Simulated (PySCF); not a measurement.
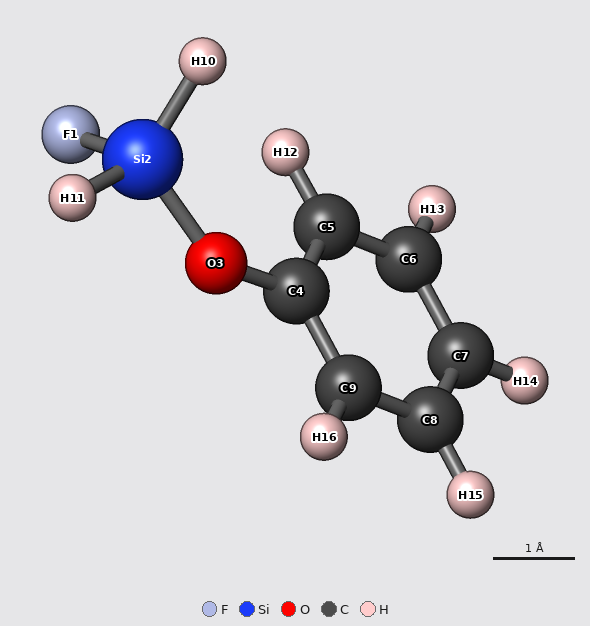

The structure (ball-and-stick view, seen at a tilt; atoms are numbered from 1 in the order of the input).

## Run report: C6H7FOSi, NMR shielding calculation

System: C6H7FOSi, SMILES F[SiH2]Oc1ccccc1.
Method: GIAO PBE0/STO-3G NMR shielding, non-relativistic, gas phase (PySCF 2.14.0).

The run did not end well. The geometry comes from this level: GFN2-xTB.

The input:
```
{"job": {"kind": "nmr", "xc": "PBE0", "basis": "STO-3G", "pop": false, "scf": {"guess": "random", "max_cycle": 71}}, "charge": 0, "multiplicity": 1}
F      3.256888    -1.086403    -0.573065
Si     2.953618     0.130840     0.435915
O      1.517037     0.779763     0.105783
C      0.222907     0.375219     0.118291
C     -0.135145    -0.950098     0.324726
C     -1.470402    -1.310756     0.320302
C     -2.452861    -0.358338     0.110712
C     -2.094154     0.963311    -0.095916
C     -0.762482     1.333972    -0.092475
H      3.037684    -0.484406     1.749501
H      3.839748     1.219974     0.099785
H      0.638117    -1.687062     0.480663
H     -1.742497    -2.343360     0.480198
H     -3.493412    -0.645163     0.107155
H     -2.854869     1.711791    -0.260845
H     -0.467778     2.359659    -0.252207
```

The first line tells a small driver script what to run in PySCF; the rest is the geometry in Å.

Machine: 1 CPU thread, shared host.

Launched with:
```bash
OMP_NUM_THREADS=1 python <driver script> task.json out
```

The program's output:
```
start from random orthonormal orbitals
final grid: 139592 points
cycle   1  E = -644.1650043189  dE = -1.397e+02  |g| = 4.896e+00  |ddm| = 2.188e+01
cycle   2  E = -570.3690731218  dE =  7.380e+01  |g| = 4.784e+00  |ddm| = 2.662e+01
cycle   3  E = -656.9735361560  dE = -8.660e+01  |g| = 4.357e+00  |ddm| = 2.671e+01
cycle   4  E = -660.8544259030  dE = -3.881e+00  |g| = 5.275e+00  |ddm| = 4.567e+00
cycle   5  E = -663.2033128394  dE = -2.349e+00  |g| = 5.447e+00  |ddm| = 1.931e+00
cycle   6  E = -663.0265140628  dE =  1.768e-01  |g| = 5.443e+00  |ddm| = 2.047e-01
cycle   7  E = -662.8239271523  dE =  2.026e-01  |g| = 5.426e+00  |ddm| = 2.517e-01
cycle   8  E = -662.7352693034  dE =  8.866e-02  |g| = 5.402e+00  |ddm| = 1.370e-01
cycle   9  E = -665.5672101997  dE = -2.832e+00  |g| = 5.138e+00  |ddm| = 2.464e+00
cycle  10  E = -652.4614893736  dE =  1.311e+01  |g| = 4.503e+00  |ddm| = 5.644e+00
[... 51 cycles left out ...]
cycle  62  E = -655.8295413476  dE =  8.433e-02  |g| = 4.478e+00  |ddm| = 3.222e-01
cycle  63  E = -655.0342856226  dE =  7.953e-01  |g| = 4.357e+00  |ddm| = 2.458e+00
cycle  64  E = -655.8968516186  dE = -8.626e-01  |g| = 4.461e+00  |ddm| = 2.498e+00
cycle  65  E = -569.4602076541  dE =  8.644e+01  |g| = 4.774e+00  |ddm| = 2.673e+01
cycle  66  E = -656.0177532131  dE = -8.656e+01  |g| = 4.490e+00  |ddm| = 2.672e+01
cycle  67  E = -656.0229910442  dE = -5.238e-03  |g| = 4.414e+00  |ddm| = 4.212e-01
cycle  68  E = -656.1836474500  dE = -1.607e-01  |g| = 4.436e+00  |ddm| = 1.715e-01
cycle  69  E = -656.1165367942  dE =  6.711e-02  |g| = 4.447e+00  |ddm| = 1.121e-01
cycle  70  E = -655.7559851522  dE =  3.606e-01  |g| = 4.441e+00  |ddm| = 3.343e-01
cycle  71  E = -655.4236100587  dE =  3.324e-01  |g| = 4.512e+00  |ddm| = 3.591e-01
SCF not converged, last energy = -655.4236100587
```

What the run reported:

- outcome: not converged
- total energy: −655.423610 hartree
- HOMO: 8.32 eV
- LUMO: 8.78 eV
- dipole moment: 224.64 D
- wall time: 18 s
- peak memory: 0.45 GiB

Diagnosis:

Some settings of this run were drawn to be unusual or wrong. The run did not converge. At least one of its steps failed, so the values that rest on that step are not results.

Hardware: one thread of Arm Neoverse V2. The machine was shared with other jobs.
